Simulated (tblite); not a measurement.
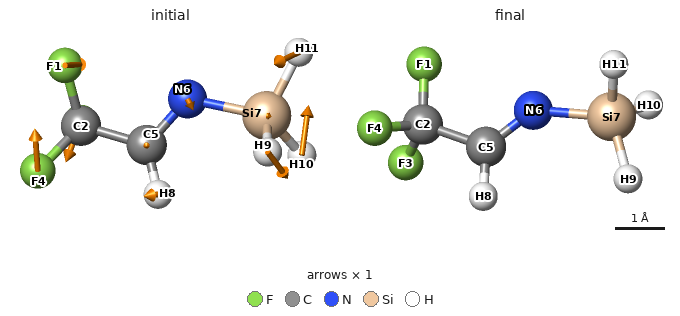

The structure of C2H4F3NSi before (left) and after (right) a relaxation, at one scale. The orange arrows give the displacements, at their true length.

Style: ball-and-stick. Shown at a tilt.

Computed with GFN2-xTB geometry optimisation, gas phase (tblite 0.8.0). 

> Describe what moved and what it gained.

The largest move after the best rigid fit is that of H10, 1.07 Å. By element the largest moves are H 1.07 Å, F 1.05 Å, N 0.27 Å, Si 0.11 Å, C 0.08 Å. Among the contacts that change: F1–C2 1.387 → 1.330 Å, N6–Si7 1.775 → 1.731 Å, C2–F4 1.387 → 1.345 Å, C5–N6 1.280 → 1.239 Å. Bond angles that change, for instance: C5–N6–Si7 119.4° → 134.9°, C2–C5–H8 121.7° → 112.1°, N6–Si7–H10 110.8° → 101.5°. Among other motions, groups turn about N6–Si7 by about 50°, C2–C5 by about 35°. After 122 geometry steps the energy has fallen by 46.1 kJ/mol. The run took 0.47 s on 1 thread of Arm Neoverse V2, with other jobs on the host.
